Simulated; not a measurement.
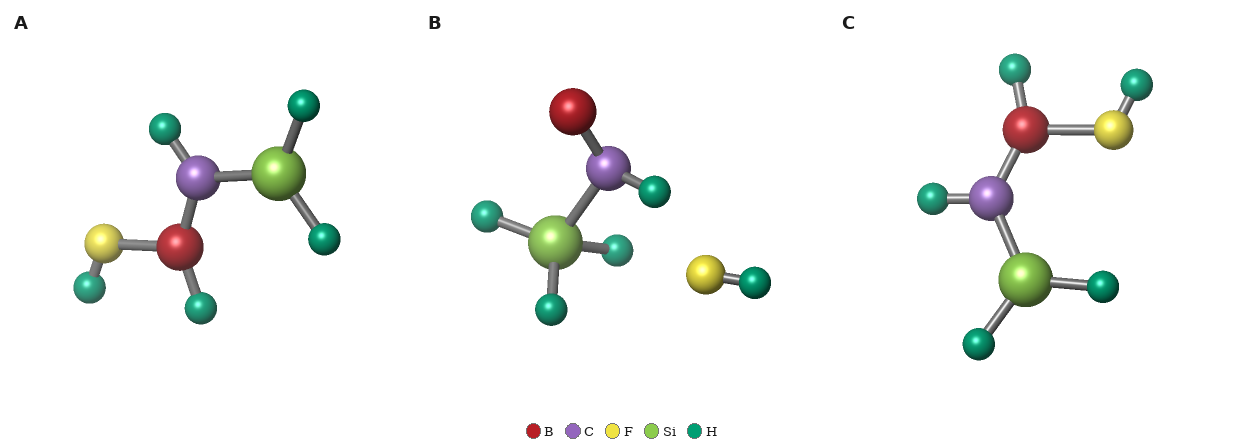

3 stationary structures of one formula. Charge +1, singlet. Geometries: PBE-D4/def2-SVP. Electronic energies: PBE-D4/def2-SVP, without zero-point energy. No frequency run is at hand to confirm each as a minimum. Each is one conformer, not always the lowest.

### Which structure is the most stable?

A is lowest; C lies 12.3 kJ/mol above it, B lies 479.3 kJ/mol above it.

Time and hardware: 3 timed runs behind this (inputs of 9 atoms) took 66 to 79 s of wall time each, on 2 threads of Intel Xeon Platinum 8259CL. The hosts were shared, and the program was a development build.
